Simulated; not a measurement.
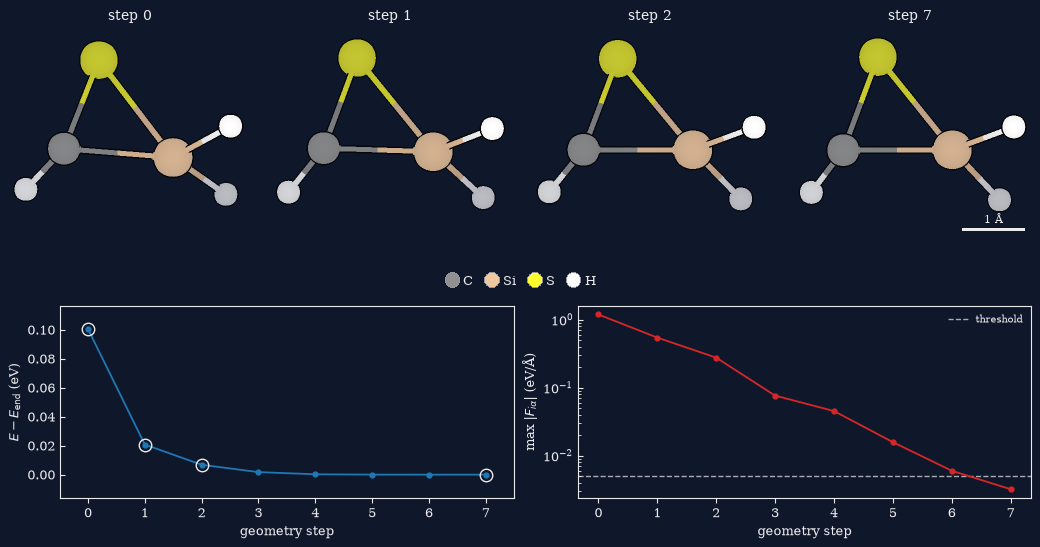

Frames of a relaxation of CH$_{3}$SSi (charge −1), marked on the history of the run. A ball-and-stick model, seen at a tilt.

All numbers below come from an electronic-structure code, RKS PBE0-D4/def2-TZVPD. (force threshold 0.005 eV/Å; at most 200 steps)

Q: Describe the path.

A: The largest move after the best rigid fit is that of an H atom, 0.14 Å. By element the largest moves are H 0.14 Å, Si 0.13 Å, S 0.05 Å, C 0.03 Å. Near-neighbour distances that change, for instance: S–Si 2.154 → 2.092 Å, C–S 1.949 → 1.995 Å, H–Si 1.480 → 1.507 Å, C–H 1.110 → 1.103 Å. Among the angles between lasting bonds that change: C–Si–H 137.6° → 129.3°, S–Si–H 111.4° → 118.4°, S–Si–H 110.7° → 115.3°. The energy falls by 0.101 eV in 7 geometry steps. The largest force component goes from 1.2 to 0.0032 eV/Å. Cost: 30 s on 2 threads of Arm Neoverse V1 (shared host). From step 0 to 1: the Si atom moves most (0.10 Å), energy −0.080 eV. From step 1 to 2: an H atom moves most (0.05 Å), energy −0.014 eV. From step 2 to 7: an H atom moves most (0.04 Å), energy −0.007 eV.

```tsv
step	E − E(0), eV	largest force component, eV/Å
0	0.0000	1.1930
1	-0.0798	0.5452
2	-0.0937	0.2762
3	-0.0988	0.0763
4	-0.1003	0.0452
5	-0.1005	0.0158
6	-0.1005	0.0060
7	-0.1005	0.0032
```
